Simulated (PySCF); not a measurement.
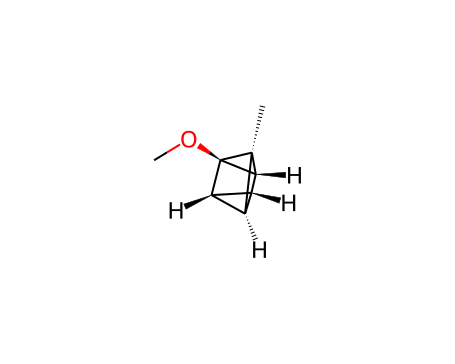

Skeletal drawing of a molecule.

> Give its SMILES.

CO[C@@]12[C@@H]3[C@H]4[C@@H]3[C@]1(C)[C@H]42

> Give the formula, hydrogens included.

C8H10O.

> An optimisation with GFN2-xTB gave a structure of which point group?

C1.

The parts below concern this one geometry. Atoms keep their numbers from picture to picture. The computed structure is the end point of a GFN2-xTB optimisation. No frequency run is at hand to confirm it as a minimum.

**Geometry**

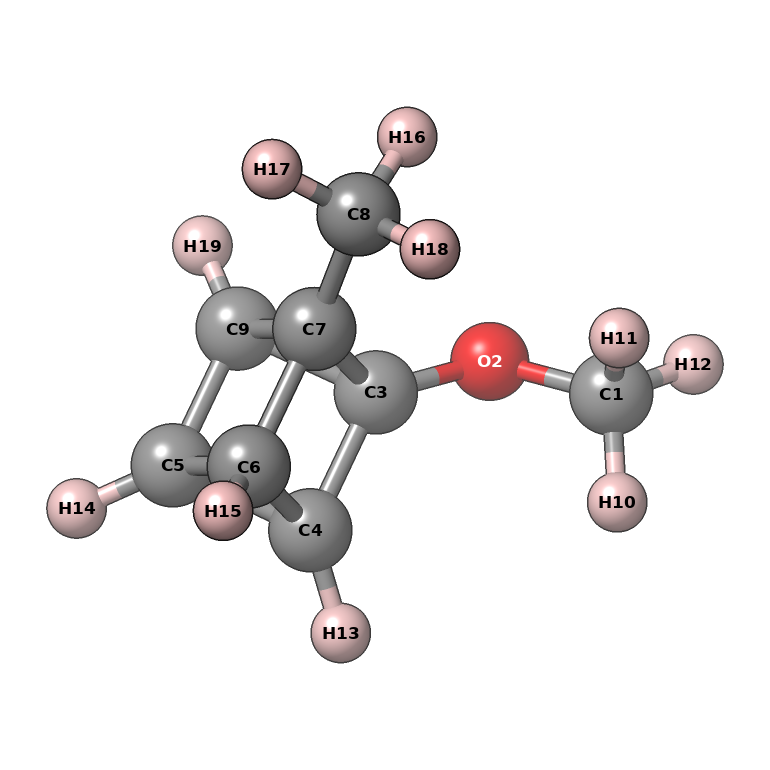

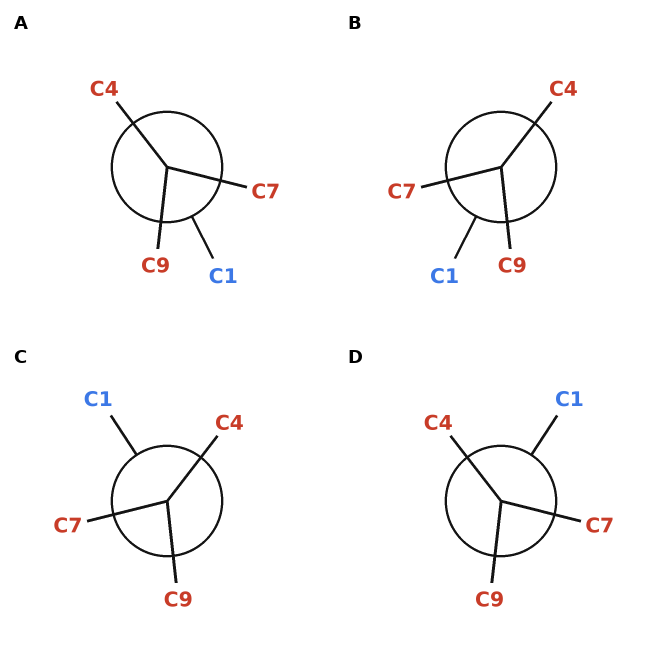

Distant atoms are faded towards the background colour. Bonds that would overlap in a projection are set slightly apart. No frequency run is at hand to confirm it as a minimum.

> Which Newman projection shows the view along C3–O2, with C3 in front?

C. The torsion angle C4–C3–O2–C1 is −71°, synclinal (gauche).

**Quadrupole coupling**

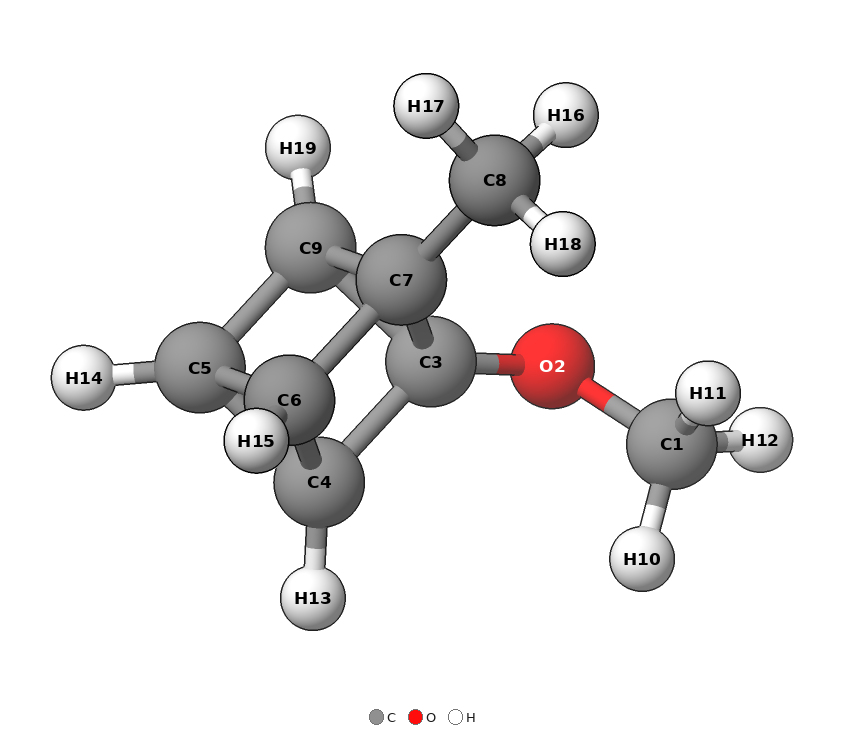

No frequency run is at hand to confirm it as a minimum. Electric field gradients from the ground-state density, PBE0/pcSseg-1 (PySCF 2.14.0), non-relativistic apart from any core potentials.

Give the largest field-gradient component, the quadrupole coupling constant and the asymmetry for 17O at O2 (Q = −25.6 mb).

```tsv
atom	V_zz (a.u.)	e²qQ/h (MHz)	η
O2	1.974	−11.87	0.93
```

**Electronic properties**

No frequency run is at hand to confirm it as a minimum. Method: PBE0/pcSseg-1, gas phase (PySCF 2.14.0).

Predict the main results.

- dipole moment: 1.44 D
- HOMO energy (Kohn–Sham orbital): −6.17 eV
- LUMO energy (Kohn–Sham orbital): 1.49 eV
- HOMO–LUMO gap: 7.67 eV

**Charges**

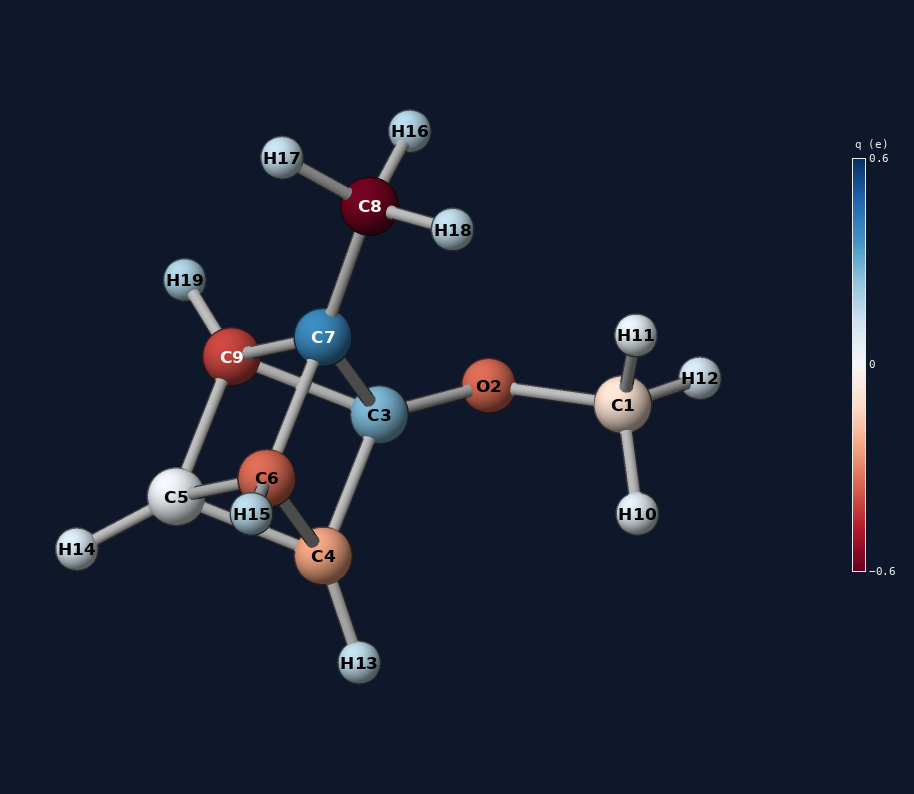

Atoms are coloured by their ESP-fitted charges. No frequency run is at hand to confirm it as a minimum. Method: PBE0/pcSseg-1, gas phase (PySCF 2.14.0).

List the ESP-fitted charges.

```json
{"atom": "C1", "value (e)": "−0.09"}
{"atom": "O2", "value (e)": "−0.34"}
{"atom": "C3", "value (e)": "0.27"}
{"atom": "C4", "value (e)": "−0.24"}
{"atom": "C5", "value (e)": "0.03"}
{"atom": "C6", "value (e)": "−0.34"}
{"atom": "C7", "value (e)": "0.38"}
{"atom": "C8", "value (e)": "−0.58"}
{"atom": "C9", "value (e)": "−0.40"}
{"atom": "H10", "value (e)": "0.08"}
{"atom": "H11", "value (e)": "0.06"}
{"atom": "H12", "value (e)": "0.11"}
{"atom": "H13", "value (e)": "0.15"}
{"atom": "H14", "value (e)": "0.09"}
{"atom": "H15", "value (e)": "0.17"}
{"atom": "H16", "value (e)": "0.17"}
{"atom": "H17", "value (e)": "0.14"}
{"atom": "H18", "value (e)": "0.15"}
{"atom": "H19", "value (e)": "0.18"}
```

**NMR shielding**

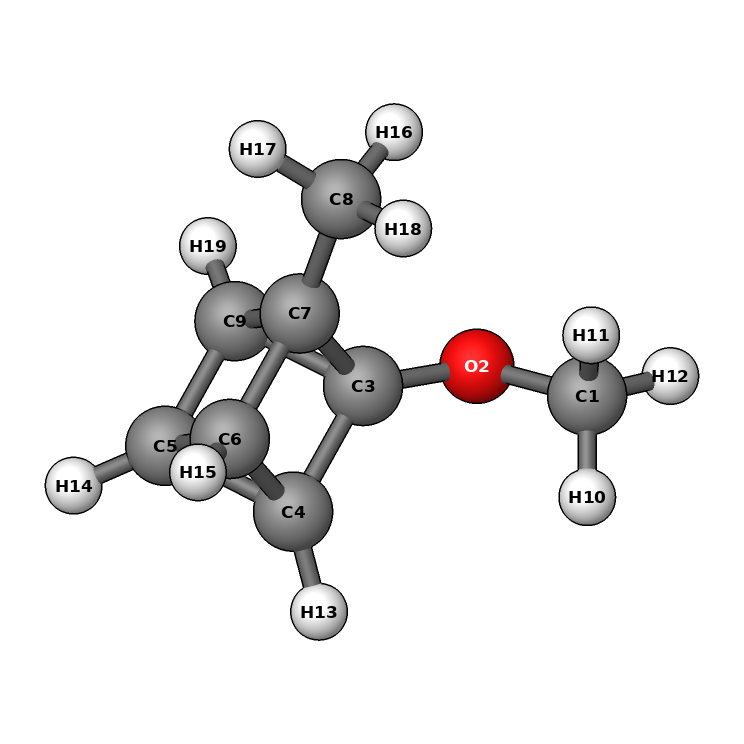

No frequency run is at hand to confirm it as a minimum. Method: GIAO PBE0/pcSseg-1 NMR shielding, non-relativistic, gas phase (PySCF 2.14.0). Principal shieldings σ11 ≤ σ22 ≤ σ33, span Ω = σ33 − σ11, skew κ = 3(σiso − σ22)/Ω.

Give the shielding tensors of the O atoms.

```csv
atom,σ11,σ22,σ33,σiso,Ω,κ
O2,234.6,291.5,339.6,288.6,105.0,−0.08
```

Shieldings and span in ppm.

The PBE0/pcSseg-1 NMR shielding run behind this (19 atoms in its input) took 64 s on one thread (processor not recorded).
